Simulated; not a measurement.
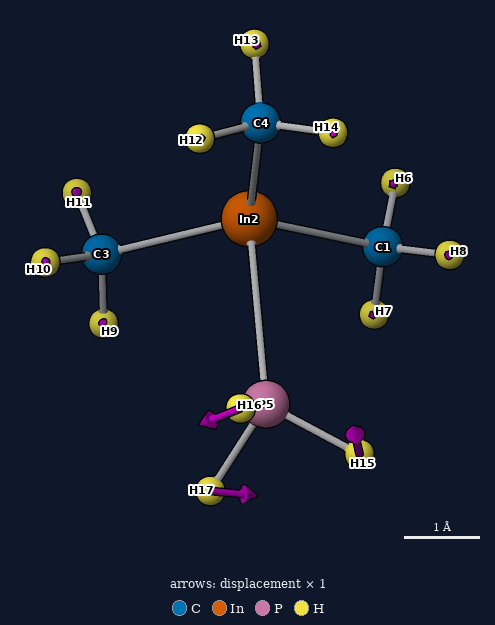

This is a relaxation of C$_{3}$H$_{12}$InP. The starting structure is drawn; purple arrows show the displacements, at their true length. The two geometries are superimposed by the best rigid fit.

The picture is a ball-and-stick view, seen from a free direction.

The start comes from PBE-D4/def2-SVP.

The calculation used an electronic-structure code, RKS PBE0-D4/def2-TZVP. Settings: force threshold 0.005 eV/Å; at most 150 steps.

What happened in the run?

The largest moves after the best rigid fit, 0.73 Å, are those of H15, H16 and H17. Largest moves by element: H 0.73 Å, C 0.08 Å, In 0.03 Å, P 0.02 Å. Among the contacts that change: In2–P5 2.923 → 2.874 Å, C1–In2 2.202 → 2.175 Å, P5–H15 1.434 → 1.413 Å, C1–H6 1.110 → 1.093 Å. Among other motions, groups turn about In2–P5 by about 35°. The energy falls by 0.077 eV in 22 accepted moves (24 points after the start). Largest force component: 0.52 eV/Å at the start, 0.0036 eV/Å at the end. The line search rejected the trial steps at points 6, 19 of the run, counted from 0. The forces were under the threshold at step 5 (counted from 0), but the run went on from there. The run took 3 min on 4 threads of Arm Neoverse V2, on a shared host.
